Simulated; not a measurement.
**Stack of TiGe2N4 under honeycomb AsN, shifted by a third of the diagonal in a perpendicular field**

What dipole does a perpendicular field induce in the stack of TiGe2N4 under honeycomb AsN, shifted by a third of the diagonal, and does the gap follow? A positive field points along +c.

Calculated with an electronic-structure code; plane-wave DFT, PBE-D3(BJ), built-in PAW.

### 1. Set-up

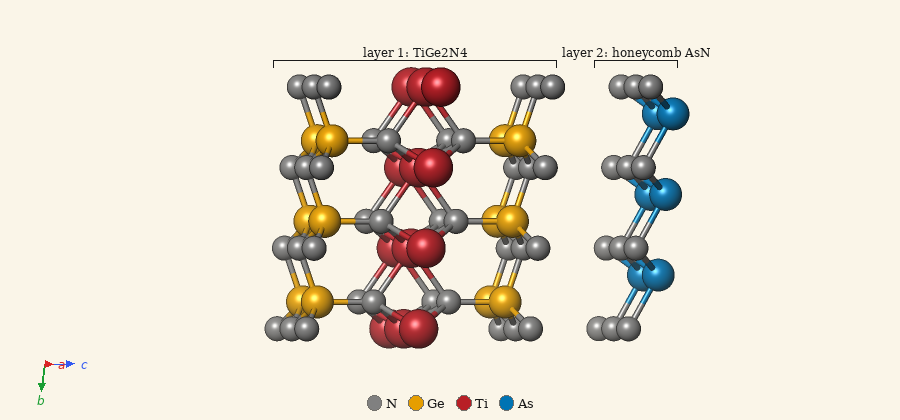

The starting structure, seen from the side, with the c axis across the page (nitrogen grey, germanium orange, titanium red, arsenic blue). 2×3×1 cells are drawn. Bonds to atoms that aren't drawn are left out. Some periodic images of atoms are drawn too.

The cell holds 9 atoms: 5 N, 2 Ge, 1 Ti and 1 As. Cell: a = 3.000 Å, b = 3.000 Å, c = 53.972 Å, α = 90.0°, β = 90.0°, γ = 120.0°. Regions: layer 1: TiGe2N4, 7 atoms (4 N, 2 Ge and 1 Ti); layer 2: honeycomb AsN, 2 atoms (1 N and 1 As). Vacuum lies along c.

Structure file:

```xyz
9
Lattice="3.0000 0.0000 0.0000 -1.5000 2.5981 0.0000 0.0000 0.0000 53.9724" Properties=species:S:1:pos:R:3
N     0.0000    0.0000   21.2500
Ge    0.0000    1.7321   21.8378
N     0.0000    1.7321   23.6778
Ti    0.0000    0.0000   24.9012
N     0.0000    1.7321   26.1246
Ge    0.0000    1.7321   27.9646
N     0.0000    0.0000   28.5524
N     0.0000    0.0000   31.7524
As    1.5000    0.8660   32.7224
```

### 2. Relaxing the slab

The starting cell is a guess, so the in-plane lattice and the atoms are relaxed first, with the slab cut off from its images along the normal.

The input, input.yaml:

```yaml
crystal:
  lattice:
    - [3.0, 0.0, 0.0]
    - [-1.5, 2.5980762114, 0.0]
    - [0.0, 0.0, 53.9723765642]
  atoms:
    - { symbol: "N", position: [0.0, 0.0, 0.393719924] }
    - { symbol: Ge, position: [0.3333333333, 0.6666666667, 0.4046100156] }
    - { symbol: "N", position: [0.3333333333, 0.6666666667, 0.4387015291] }
    - { symbol: Ti, position: [0.0, 0.0, 0.4613691275] }
    - { symbol: "N", position: [0.3333333333, 0.6666666667, 0.4840367259] }
    - { symbol: Ge, position: [0.3333333333, 0.6666666667, 0.5181282393] }
    - { symbol: "N", position: [0.0, 0.0, 0.5290183309] }
    - { symbol: "N", position: [0.0, 0.0, 0.5883079194] }
    - { symbol: As, position: [0.6666666667, 0.3333333333, 0.606280076] }
  periodic: [true, true, false]
kpoints:
  mp_grid: { grid: [12, 12, 1] }
hamiltonian:
  xc: pbe
  dispersion: d3bj
scf:
  occupations: { method: fermi_dirac, width: 0.05 }
  convergence: { dr2_threshold: 1.0e-09 }
relax:
  f_tol: 0.004
  max_steps: 90
  cell: {}
output:
  write_potential: true
  write_density: true
  volumetric_format: npy
```

Command:

```bash
> dft run input.yaml --threads 4 --pin off --max-ram 6144MiB --backend cpu --events-out ev --progress --plain --runs-dir out
```

Numbers of over 12 decimals in the logs are rounded to 6 here.

The log of the run:

```text
Warning: relax.cell: scf.convergence.dr2_threshold = 1e-9 eV is looser than the 1.95201108536e-10 eV advised for a relaxation that steers and ends on the stress (1e-10 eV for each atom of the cell: 9, times the square of relax.cell.stress_2d_tol = 0.05 N/m over 21.5 Å (the atoms' height at the walk's start and 5 Å past either face), 2.329e-2 GPa, over a crystal's default 0.05). What an SCF threshold leaves in a stress goes as its square root, and in the free energy as the threshold itself, and one threshold admits the most on a small cell: [figures from the program's tests cut] Set scf.convergence.dr2_threshold to 1.95201108536e-10 eV or tighter. [rest of the remark cut]
Engine: dft, aarch64-unknown-linux-gnu
Pseudopotentials: kind: paw
Pseudopotential: N, paw, valence charge 5, recommended cutoff 420 eV (normal), N.paw
Pseudopotential: Ge, paw, valence charge 14, recommended cutoff 420 eV (normal), Ge.paw
Pseudopotential: Ti, paw, valence charge 12, recommended cutoff 420 eV (normal), Ti.paw
Pseudopotential: As, paw, valence charge 15, recommended cutoff 420 eV (normal), As.paw
Functional definition: PBE
  parameter kappa = 0.804
  parameter beta = 0.066725
  exchange = pbe_x(kappa = kappa, mu = beta*pi^2/3)
  correlation = pbe_c(beta = beta)
Crystal: 9 atoms, lattice volume = 420.673 Å³
Basis set: ecut = 420 eV, 7981 PW (Γ), exchange–correlation on 48×48×750 points (8 copies of the dense FFT grid, shifted against one another)
Bands: 49, of which v1, the nominal top of the filled ones, is band 40 counted from 1 (39 counted from 0)
Symmetry: 6 space group operations
Space group: P3m1 (ITA 156), of the structure as read, at distance tolerance 7.5e-5 Å
k-points: 19 of 144 (time reversal used)
Non-local potential: N, projectors of the file, l = 0: 2, l = 1: 2, l = 2: 1
Non-local potential: Ge, projectors of the file, l = 0: 2, l = 1: 2, l = 2: 3, l = 3: 1
Non-local potential: Ti, projectors of the file, l = 0: 3, l = 1: 2, l = 2: 3, l = 3: 1
Non-local potential: As, projectors of the file, l = 0: 2, l = 1: 2, l = 2: 3, l = 3: 1
PAW form: soft (Blöchl's): semilocal exchange-correlation on the pseudo side does not see the compensation charge
PAW one-centre angular grid: N, 110 points (default); XC on 64 Gauss nodes
PAW one-centre angular grid: Ge, 590 points (default); XC on 64 Gauss nodes
PAW one-centre angular grid: Ti, 590 points (default); XC on 64 Gauss nodes
PAW one-centre angular grid: As, 590 points (default); XC on 64 Gauss nodes
Initial density: superposition of atomic densities (neutral atoms: chi_scale 0, normalization atom), corrected by the library's trained network
Initial wavefunctions: pseudopotential atomic-orbital guess
Functional: x = pbe(κ = 0.804, μ = 0.219515), c = pbe(β = 0.066725)
SCF iter   1: F=—  HF=-17868.826980 eV  |F-HF|=—  |Δ(HF+E_count)|=         —  Δρ=2.79e-3  dr2=7.91e-2  ethr=1.77e-3  ⟨swp⟩=10.3  Hψ=5138  notcnv=0  defer=35
preconditioner: auto → Resta (q_TF=auto, 2.069 Å⁻¹)  ε∞=1.8  [insulator: Δε(μ)=1.235 eV  Ē_g=16.216 eV  σ=0.050 eV  W_gap=1.00  n_scr=34 (ndim 8)  ℏωp=14.3 eV  f_vac=0.723  D(μ)=0.00/eV (n_scr^D=0)  ε∞_Penn≈1.8  vacuum switching on, ρ_ref=1.9e-2 e/Å³]
SCF iter   2: F=—  HF=-17868.822161 eV  |F-HF|=—  |Δ(HF+E_count)|=   4.82e-3  Δρ=3.58e-3  dr2=1.11e-1  ethr=9.89e-5  ⟨swp⟩=3.6  Hψ=2022  notcnv=0  defer=54
SCF iter   3: F=—  HF=-17868.814281 eV  |F-HF|=—  |Δ(HF+E_count)|=   7.88e-3  Δρ=1.72e-3  dr2=3.80e-2  ethr=9.89e-5  ⟨swp⟩=3.7  Hψ=1318  notcnv=0  defer=55
SCF iter   4: F=—  HF=-17868.812652 eV  |F-HF|=—  |Δ(HF+E_count)|=   1.63e-3  Δρ=1.02e-3  dr2=1.53e-2  ethr=4.76e-5  ⟨swp⟩=2.7  Hψ=1394  notcnv=0  defer=40
SCF iter   5: F=—  HF=-17868.811301 eV  |F-HF|=—  |Δ(HF+E_count)|=   1.35e-3  Δρ=3.21e-4  dr2=5.80e-4  ethr=1.91e-5  ⟨swp⟩=2.4  Hψ=1270  notcnv=0  defer=40
SCF iter   6: F=—  HF=-17868.811412 eV  |F-HF|=—  |Δ(HF+E_count)|=   1.11e-4  Δρ=1.65e-4  dr2=1.11e-4  ethr=7.25e-7  ⟨swp⟩=3.2  Hψ=1636  notcnv=0  defer=40
SCF iter   7: F=—  HF=-17868.811446 eV  |F-HF|=—  |Δ(HF+E_count)|=   3.41e-5  Δρ=7.13e-5  dr2=1.64e-5  ethr=1.39e-7  ⟨swp⟩=3.1  Hψ=1669  notcnv=0  defer=40
SCF iter   8: F=—  HF=-17868.811391 eV  |F-HF|=—  |Δ(HF+E_count)|=   5.45e-5  Δρ=3.89e-5  dr2=9.88e-6  ethr=2.05e-8  ⟨swp⟩=3.4  Hψ=1907  notcnv=0  defer=40
SCF iter   9: F=—  HF=-17868.811396 eV  |F-HF|=—  |Δ(HF+E_count)|=   4.40e-6  Δρ=1.32e-5  dr2=8.73e-7  ethr=1.23e-8  ⟨swp⟩=2.7  Hψ=1367  notcnv=0  defer=40
SCF iter  10: F=—  HF=-17868.811360 eV  |F-HF|=—  |Δ(HF+E_count)|=   3.62e-5  Δρ=5.06e-6  dr2=8.62e-8  ethr=1.09e-9  ⟨swp⟩=3.4  Hψ=1872  notcnv=0  defer=42
SCF iter  11: F=—  HF=-17868.811360 eV  |F-HF|=—  |Δ(HF+E_count)|=   1.83e-7  Δρ=2.25e-6  dr2=2.20e-8  ethr=1.08e-10  ⟨swp⟩=2.9  Hψ=1710  notcnv=0  defer=42
SCF iter  12: F=—  HF=-17868.811360 eV  |F-HF|=—  |Δ(HF+E_count)|=   2.85e-8  Δρ=1.01e-6  dr2=8.03e-9  ethr=2.74e-11  ⟨swp⟩=3.3  Hψ=1819  notcnv=0  defer=42
SCF iter  13: F=—  HF=-17868.811360 eV  |F-HF|=—  |Δ(HF+E_count)|=   4.14e-9  Δρ=6.85e-7  dr2=8.20e-9  ethr=1.00e-11  ⟨swp⟩=2.9  Hψ=1476  notcnv=0  defer=42
SCF iter  14: F=-17868.811360 eV  HF=-17868.811360 eV  |F-HF|=1.20e-10  |Δ(HF+E_count)|=  7.60e-10  Δρ=2.63e-7  dr2=3.98e-10  ethr=1.25e-12  ⟨swp⟩=10.1  Hψ=6787  notcnv=0
SCF 1 converged in 14 iterations: F = -17868.811360 eV  dr2 = 3.98e-10
  greatest PAW one-centre occupation: 0.999 electrons in one spin orbital (limit 2), on the As atom at site 8 (counted from 0), in its partial waves of l = 2
relax step   1: F+E_penalty+E_count = -17868.81135989 eV  Δ(F+E_penalty+E_count) = +0.000e0 eV  max|allowed force component| = 2.093e0 eV/Å  Δτ_max = 0.0000 Å  P = +4.832 N/m  Ω = 420.673 Å³  fix = [c, alpha, beta]  reactions: c +0.000 N/m  (14 SCF iters, accepted)
Crystal: 9 atoms, lattice volume = 429.837 Å³
Basis set: ecut = 420 eV, 8293 PW (Γ), exchange–correlation on 48×48×750 points (8 copies of the dense FFT grid, shifted against one another)
Initial density: handed on by an earlier stage of this run
Initial wavefunctions: those handed on with the density
iter 1 solved again at ethr=4.85e-4 eV; its pass at ethr=3.10e-3 eV (dr2=3.88e-1 eV) is discarded
SCF iter   1: F=—  HF=-17869.016039 eV  |F-HF|=—  |Δ(HF+E_count)|=         —  Δρ=1.08e-2  dr2=3.89e-1  ethr=4.85e-4  ⟨swp⟩=3.3  Hψ=5359  notcnv=0  defer=1
preconditioner: auto → Resta (q_TF=auto, 2.062 Å⁻¹)  ε∞=1.8  [insulator: Δε(μ)=0.959 eV  Ē_g=16.017 eV  σ=0.050 eV  W_gap=1.00  n_scr=34 (ndim 8)  ℏωp=14.1 eV  f_vac=0.729  D(μ)=0.00/eV (n_scr^D=0)  ε∞_Penn≈1.8  vacuum switching on, ρ_ref=1.9e-2 e/Å³]
[...]
relax step   5: F+E_penalty+E_count = -17868.99497363 eV  Δ(F+E_penalty+E_count) = -3.611e-5 eV  max|allowed force component| = 1.107e-2 eV/Å  Δτ_max = 0.0099 Å  P = +0.032 N/m  Ω = 426.262 Å³  energy of the carried Pulay correction = -3.808e-3 eV  fix = [c, alpha, beta]  reactions: c +0.000 N/m  (11 SCF iters, accepted)
[...]
relax step   6: F+E_penalty+E_count = -17868.99496865 eV  Δ(F+E_penalty+E_count) = +4.980e-6 eV  max|allowed force component| = 2.777e-3 eV/Å  Δτ_max = 0.0047 Å  P = -0.001 N/m  Ω = 426.292 Å³  energy of the carried Pulay correction = -3.829e-3 eV  fix = [c, alpha, beta]  reactions: c -0.000 N/m  (10 SCF iters, accepted)
[...]
relax step   7: F+E_penalty+E_count = -17868.99923537 eV  Δ(F+E_penalty+E_count) = -4.267e-3 eV  max|allowed force component| = 2.460e-3 eV/Å  Δτ_max = 0.0000 Å  P = +0.106 N/m  Ω = 426.292 Å³  fix = [c, alpha, beta]  reactions: c +0.000 N/m  stress off target by 1.06e-1 N/m on what of the cell is left free  SCF on the basis re-selected at this cell (its energy is not comparable with the rows above)  (8 SCF iters)
[...]
relax step   8: F+E_penalty+E_count = -17868.99915362 eV  Δ(F+E_penalty+E_count) = +8.175e-5 eV  max|allowed force component| = 1.974e-3 eV/Å  Δτ_max = 0.0027 Å  P = +0.005 N/m  Ω = 426.426 Å³  energy of the carried Pulay correction = -9.156e-5 eV  fix = [c, alpha, beta]  reactions: c +0.000 N/m  (9 SCF iters, accepted)
iter 1 solved again at ethr=1.93e-7 eV; its pass at ethr=3.10e-3 eV (dr2=1.54e-4 eV) is discarded
SCF iter   1: F=—  HF=-17868.997607 eV  |F-HF|=—  |Δ(HF+E_count)|=         —  Δρ=5.41e-5  dr2=2.74e-7  ethr=1.93e-7  ⟨swp⟩=6.4  Hψ=9265  notcnv=0
preconditioner: auto → Resta (q_TF=auto, 2.064 Å⁻¹)  ε∞=1.8  [insulator: Δε(μ)=1.257 eV  Ē_g=16.077 eV  σ=0.050 eV  W_gap=1.00  n_scr=34 (ndim 8)  ℏωp=14.2 eV  f_vac=0.723  D(μ)=0.00/eV (n_scr^D=0)  ε∞_Penn≈1.8  vacuum switching on, ρ_ref=1.9e-2 e/Å³]
SCF iter   2: F=—  HF=-17868.998592 eV  |F-HF|=—  |Δ(HF+E_count)|=   9.86e-4  Δρ=2.71e-5  dr2=1.15e-7  ethr=3.42e-10  ⟨swp⟩=4.5  Hψ=2811  notcnv=0
SCF iter   3: F=—  HF=-17868.999092 eV  |F-HF|=—  |Δ(HF+E_count)|=   4.99e-4  Δρ=1.01e-5  dr2=3.27e-7  ethr=1.44e-10  ⟨swp⟩=4.4  Hψ=2102  notcnv=0  recentre
SCF iter   4: F=—  HF=-17868.999227 eV  |F-HF|=—  |Δ(HF+E_count)|=   1.35e-4  Δρ=2.18e-6  dr2=6.29e-8  ethr=1.44e-10  ⟨swp⟩=2.9  Hψ=1387  notcnv=0
SCF iter   5: F=—  HF=-17868.999237 eV  |F-HF|=—  |Δ(HF+E_count)|=   9.64e-6  Δρ=6.53e-7  dr2=4.78e-9  ethr=7.87e-11  ⟨swp⟩=2.9  Hψ=1282  notcnv=0
iter 6 met the thresholds in force, and the SCF goes on: an eigenvalue changes by 1.55 meV, over its tolerance of 1.19 meV (output.eigenvalues, Limitations)
SCF iter   6: F=-17868.999239 eV  HF=-17868.999238 eV  |F-HF|=3.28e-7  |Δ(HF+E_count)|=   1.85e-6  Δρ=2.00e-7  dr2=3.09e-10  ethr=1.25e-12  ⟨swp⟩=13.9  Hψ=7914  notcnv=0
SCF iter   7: F=-17868.999239 eV  HF=-17868.999239 eV  |F-HF|=5.30e-8  |Δ(HF+E_count)|=   2.73e-7  Δρ=8.77e-8  dr2=7.37e-11  ethr=1.00e-12  ⟨swp⟩=8.8  Hψ=6063  notcnv=0
SCF 9 converged in 7 iterations: F = -17868.999239 eV  dr2 = 7.37e-11
relax step   9: F+E_penalty+E_count = -17868.99923874 eV  Δ(F+E_penalty+E_count) = -8.513e-5 eV  max|allowed force component| = 1.985e-3 eV/Å  Δτ_max = 0.0000 Å  P = +0.006 N/m  Ω = 426.426 Å³  fix = [c, alpha, beta]  reactions: c +0.000 N/m  stress off target by 5.76e-3 N/m on what of the cell is left free  SCF on the basis re-selected at this cell (its energy is not comparable with the rows above)  (7 SCF iters)
basis re-selected at this cell: Δ(F+E_penalty+E_count) = -8.513e-5 eV, ΔP = +0.001 N/m vs the last step (what re-selecting the basis moved, of the pressure what is left beyond the Pulay correction that the steps carried, after the strain that the cell walked since its last selection, with what the two solves' SCF thresholds leave and, on support functions, any second-order correction that the steps lacked; it is no m [...]
WARN: The output density's exchange-correlation potential varies sharply where the density is thin. Do not read a vacuum level from v_tot or v_xc, or from such a field of the output density. On a cell that repeats whose density bears no net charge and no dipole along the vacuum's axis use v_es (v_loc + v_h of the components); under efield.dipole_correction with no amplitude use v_es + v_field, which holds any externa [...]
SCF converged after 7 iterations
an eigenvalue changed by more than its tolerance at an iteration that met the thresholds in force, so the SCF went on 1 time: the last check found none over its tolerance
Free energy (F): -17868.999239 eV
Harris-Foulkes:  -17868.999239 eV  (|F-HF|=5.30e-8)
Internal energy: -17868.999237 eV  (E = F + TS)
E sigma→0 (E₀):  -17868.999238 eV
Entropy (-TS):   -0.000002 eV (-0.000 meV/atom)
Fermi energy:    -5.387860 eV
--- Per-component energies (eV) ---
  E_band       = -1898.147222
  E_kinetic    = 1249.770433
  E_local      = -658989.324843  (includes V_loc(G=0)·N_el)
  E_nonlocal   = 411.349125
  E_hartree    = 328406.825945
  E_xc         = -627.999171
  E_vxc        = -712.323724  (∫ρ·V_xc dr)
  E_paw        = -7565.238332  (= ΣΔE_a)
  E_vpaw       = -671.275831  (= ΣTr[D̂ρ^β])
  E_aug_tail   = 0.001005  (compensation charges beyond the density's cutoff)
  E_ewald      = 319247.705579
  E_disp       = -2.088979  (pairwise vdW)
  E_smearing   = -0.000002  (= −TS)
  E_closure    = 0.000000  (closes the sum)
  Σ components = -17868.999239   (vs F -17868.999239, Δ=0.00e0)
--- Forces (eV/Å), atoms counted from 1 ---
  atom   1  N      0.00000000    -0.00000000     0.00032562
  atom   2  Ge     0.00000000     0.00000000    -0.00027582
  atom   3  N     -0.00000000     0.00000000    -0.00003258
  atom   4  Ti     0.00000000    -0.00000000    -0.00015453
  atom   5  N      0.00000000    -0.00000000     0.00015758
  atom   6  Ge    -0.00000000     0.00000000     0.00015297
  atom   7  N      0.00000000    -0.00000000    -0.00008517
  atom   8  N     -0.00000000     0.00000000    -0.00198550
  atom   9  As     0.00000000     0.00000000     0.00189529
  max |Σ_I F_I| component: 2.14e-6 eV/Å
--- 2D stress c σ (N/m, compression-positive) ---
        0.005761      -0.000000      -0.000000
       -0.000000       0.005761      -0.000000
       -0.000000      -0.000000       0.000000
  P = ½ c Tr σ = 0.0058 N/m
--- Band table (eV; the first three rows and the last of 19) ---
  k-point 0: bands = [... 36 lower, -6.8565, -6.5947, -6.5947, -6.1149, -4.3608, -4.0856, -2.5180, -2.3793, ... 5 higher]
  k-point 1: bands = [... 36 lower, -6.8503, -6.7032, -6.6403, -6.0017, -3.9246, -3.8264, -2.4840, -2.3806, ... 5 higher]
  k-point 2: bands = [... 36 lower, -7.1271, -6.9771, -6.5491, -6.0379, -4.0426, -3.2136, -2.4346, -2.3180, ... 5 higher]
  k-point 18: bands = [... 36 lower, -8.1111, -7.8688, -6.8863, -6.3318, -4.3507, -3.6896, -3.1961, -1.6299, ... 5 higher]
  the weakly bound empty levels are not read free of the cell's end (no_gap_told)
--- Relaxed structure (7 steps of the walk, 7 accepted, 2 SCFs on fresh bases) ---
  F+E_penalty+E_count = -17868.99923874 eV   max|allowed force component| = 1.985e-3 eV/Å   (the final SCF, on the basis selected at the relaxed cell)
  cell:  # Å, volume = 426.4257 Å³
    - [3.020443, 0, 0]
    - [-1.510221, 2.615780, 0]
    - [0, 0, 53.9723765642]
  atoms:
    - { symbol: N, position: [-8.657343800818396e-18, -2.5585386575171955e-17, 0.393394] }
    - { symbol: Ge, position: [0.333333, 0.666667, 0.405093] }
    - { symbol: N, position: [0.333333, 0.666667, 0.439845] }
    - { symbol: Ti, position: [-8.545019031323202e-18, -2.5585386575171965e-17, 0.461128] }
    - { symbol: N, position: [0.333333, 0.666667, 0.482404] }
    - { symbol: Ge, position: [0.333333, 0.666667, 0.517143] }
    - { symbol: N, position: [-8.513373171947018e-18, -2.5585386575171955e-17, 0.528801] }
    - { symbol: N, position: [-6.595412885365091e-18, -2.5585386575171888e-17, 0.589531] }
    - { symbol: As, position: [0.666667, 0.333333, 0.606833] }
```

Run time: 1.8 min. Hardware: 4 threads of Arm Neoverse V2, shared host; peak memory 1.1 GiB; 7.1 min of CPU time.

The steps of the relaxation:

| step | energy less that of the first step (eV) | largest force component (eV/Å) | volume (Å³) |
| --- | --- | --- | --- |
| 1 | 0.0000 | 2.0931 | 420.67 |
| 2 | -0.1283 | 0.4350 | 429.84 |
| 3 | -0.1800 | 0.1721 | 426.28 |
| 4 | -0.1836 | 0.0469 | 425.96 |
| 5 | -0.1836 | 0.0111 | 426.26 |
| 6 | -0.1836 | 0.0028 | 426.29 |
| 7* | -0.1879 | 0.0025 | 426.29 |
| 8 | -0.1878 | 0.0020 | 426.43 |
| 9* | -0.1879 | 0.0020 | 426.43 |

Relaxation steps marked * repeat the geometry before them on a plane-wave basis chosen anew for their cell, so energy and pressure can jump there.

Forces are held to the 6 operations that the run works with; a distortion that breaks them can't arise in this run.

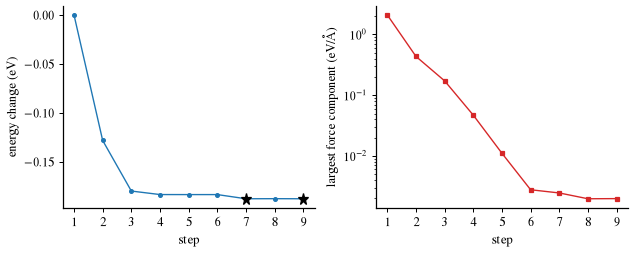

Energy and largest force along the relaxation. Stars mark steps on a basis chosen anew.

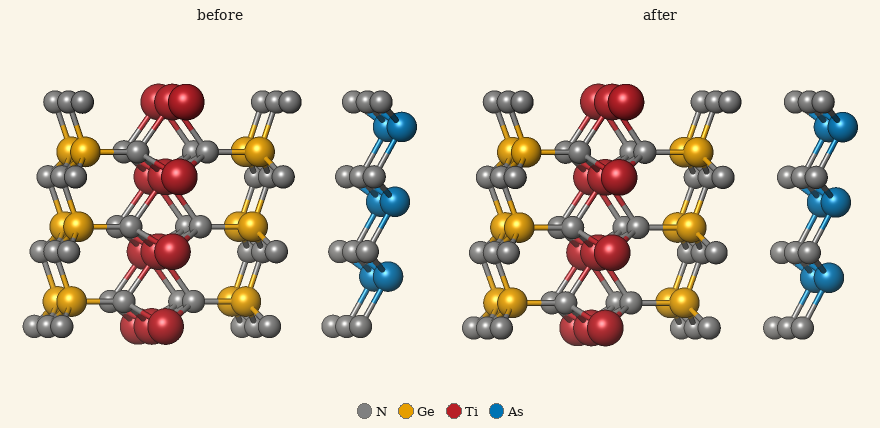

Before and after, at one scale. Bonds to atoms that aren't drawn are left out.

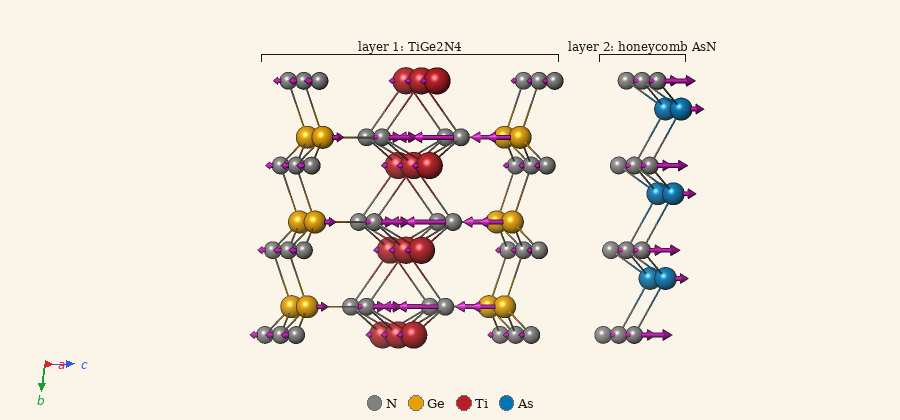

Displacements in the relaxation, exaggerated, measured against the changing cell; the longest in the cell stands for 0.09 Å. Bonds to atoms that aren't drawn are left out. 2×3×1 cells are drawn. Some periodic images of atoms are drawn too.

| cell as run | before | after | change |
| --- | --- | --- | --- |
| a (Å) | 3.000 | 3.020 | +0.7 % |
| b (Å) | 3.000 | 3.020 | +0.7 % |

The atoms that moved most (Å, along periodic axes as changes of fractional coordinates times the final cell, across vacuum about the mean position):

| atom | dx | dy | dz | length |
| --- | --- | --- | --- | --- |
| N5 | 0.000 | 0.000 | -0.088 | 0.088 |
| N8 | 0.000 | 0.000 | 0.066 | 0.066 |
| N3 | 0.000 | 0.000 | 0.062 | 0.062 |
| Ge6 | 0.000 | 0.000 | -0.053 | 0.053 |
| As9 | 0.000 | 0.000 | 0.030 | 0.030 |
| Ge2 | 0.000 | 0.000 | 0.026 | 0.026 |
| N1 | 0.000 | 0.000 | -0.018 | 0.018 |
| Ti4 | 0.000 | 0.000 | -0.013 | 0.013 |

The relaxed structure:

```cif
data_structure
_symmetry_space_group_name_H-M 'P 1'
_symmetry_Int_Tables_number 1
_cell_length_a 3.0204
_cell_length_b 3.0204
_cell_length_c 53.9724
_cell_angle_alpha 90.000
_cell_angle_beta 90.000
_cell_angle_gamma 120.000
_cell_volume 426.43
loop_
_atom_site_label
_atom_site_type_symbol
_atom_site_fract_x
_atom_site_fract_y
_atom_site_fract_z
_atom_site_occupancy
N1 N 0.00000 0.00000 0.39339 1
Ge2 Ge 0.33333 0.66667 0.40509 1
N3 N 0.33333 0.66667 0.43984 1
Ti4 Ti 0.00000 0.00000 0.46113 1
N5 N 0.33333 0.66667 0.48240 1
Ge6 Ge 0.33333 0.66667 0.51714 1
N7 N 0.00000 0.00000 0.52880 1
N8 N 0.00000 0.00000 0.58953 1
As9 As 0.66667 0.33333 0.60683 1
```

The lattice constant a goes from 3.000 to 3.020 Å.

(Part 1 of 3 ends here.)

[Logs are printed without paths, hosts, clocks, repeated set-up lines and the standing remarks that a program may print on its own settings, such as how far it seeks lower states.]

[Hosts, paths, dates, database ids (printed as entryN), source tags and the programs' standing remarks are cut or masked in the printed files.]

[Maps of the electrostatic potential energy from the program leave out the sawtooth potential of an applied field or a dipole correction, so their vacuum need not be flat; planar profiles and work functions include it.]
